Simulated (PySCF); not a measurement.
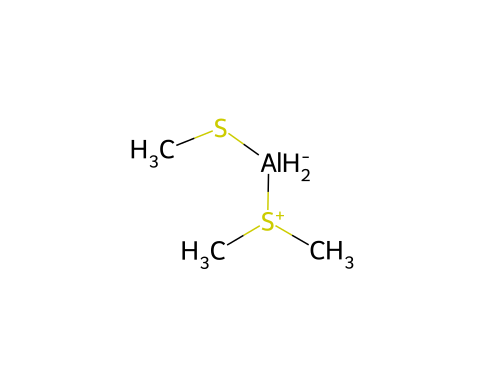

The drawing above gives the connectivity. The computed structure is the end point of a PBE0-D3(BJ)/def2-SVP optimisation. No frequency run is at hand to confirm it as a minimum.

Describe the 3D structure.

It has 17 atoms: 3 carbon, 11 hydrogen, 1 aluminium and 2 sulfur (C₃H₁₁AlS₂). Its SMILES string is `C[S][AlH2-][S+](C)C`. This geometry has C1 symmetry. Coordination, clear cases only: 3 C tetrahedral; 1 S bent; 1 S trigonal pyramidal.

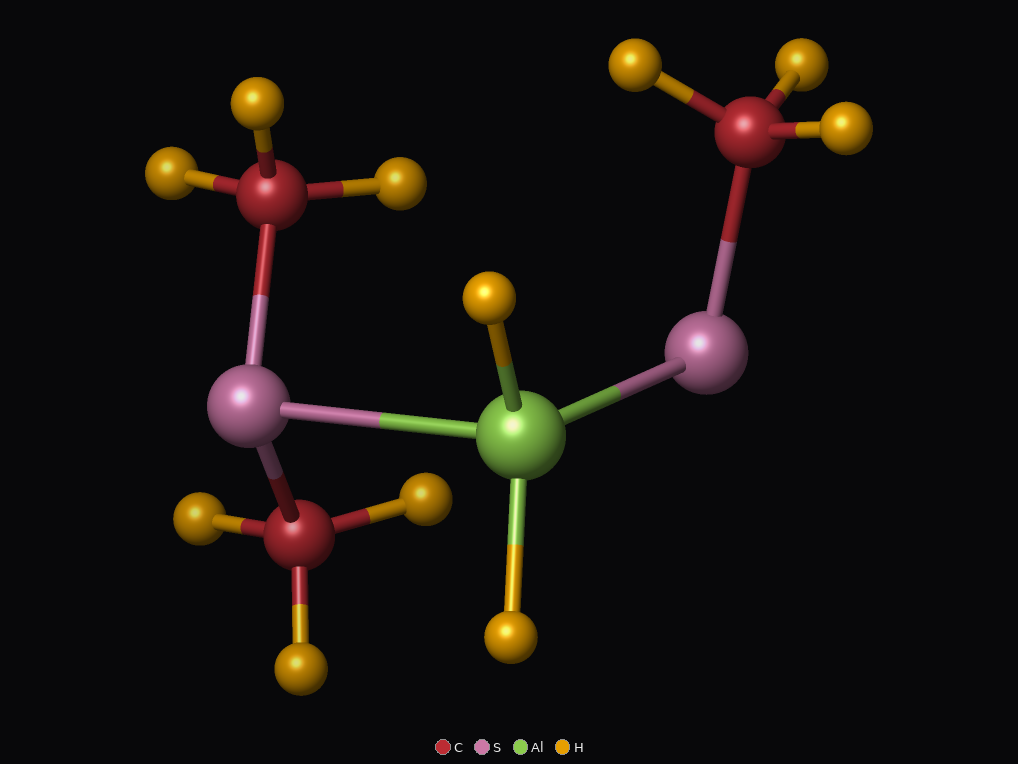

The PBE0-D3(BJ)/def2-SVP geometry optimisation behind this (17 atoms in its input) took 1.9 min of wall time on one thread (processor not recorded).
